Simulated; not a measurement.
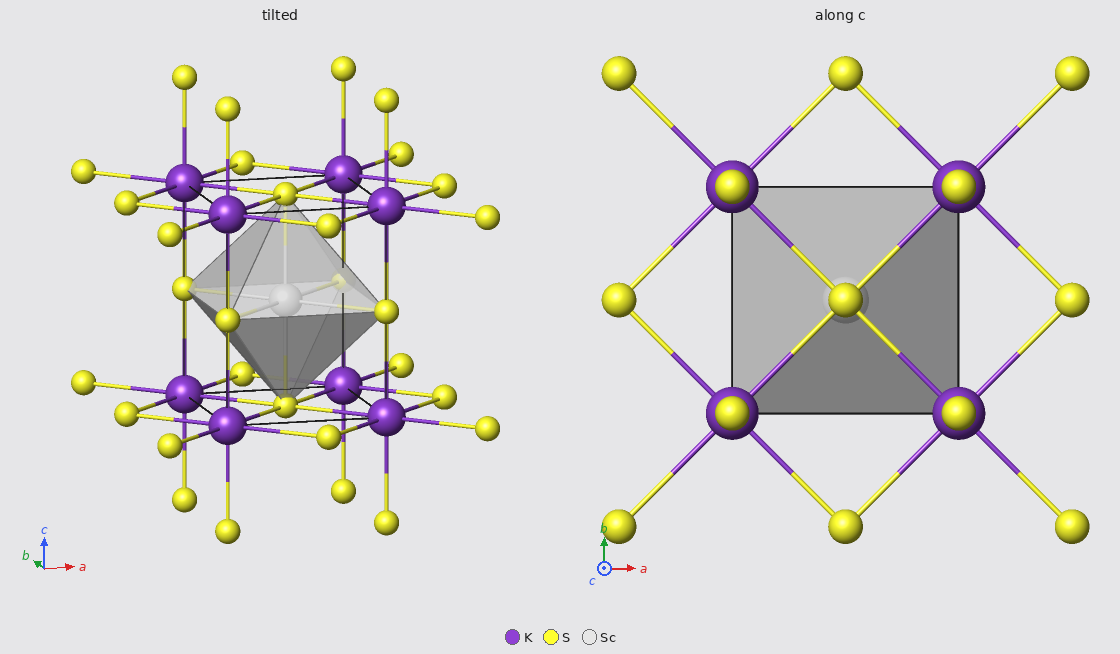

An orthographic polyhedral view of the structure, slightly off an axis and along the c axis. The lines enclose the conventional unit cell; boundary atoms appear with their images. A few atoms beyond the faces are included.

KScS2, space group P4/mmm (No. 123), a = 4.156 Å, b = 4.156 Å, c = 5.443 Å, α = 90.00°, β = 90.00°, γ = 90.00°. The structure was taken from a structure type filled with these elements by a generator (whether the compound takes this form wasn't checked). The cell was then strained or its atoms displaced on purpose. It was run through an electronic-structure code as a DFT input.

This one geometry was computed with an electronic-structure code (DFT, plane waves, PAW) at three levels of theory: PBE, r2SCAN and HSE06. It was relaxed with r2SCAN and then strained.

How does the band gap change with the level of theory?

PBE: a gap of 0.32 eV, direct; r2SCAN: a gap of 0.55 eV, direct; HSE06: a gap of 1.17 eV, direct.

Collect the results in a table.

| level | cutoff (eV) | k-mesh of the run's cell | gap (eV) | pressure (GPa) |
| --- | --- | --- | --- | --- |
| PBE | 420 | 6×6×6 | 0.32 | -1.8 |
| r2SCAN | 500 | 6×6×6 | 0.55 | -2.6 |
| HSE06 | 420 | 4×4×4 | 1.17 | -3.0 |

Gaps are taken on the k-mesh, the band path or extra points of each run.

Wall-clock times with 4 atoms in the input: PBE single point, 1.6 s; r2SCAN single point, 3.8 s; HSE06 single point, 33 s. They ran on 4 threads (processor not recorded). Launch command: `dft run input.yaml --threads 4 --pin off --max-ram 3686MiB --backend cpu --events-out ev --progress --plain --runs-dir out`. Each time covers all that its run computed. The program was a development build.
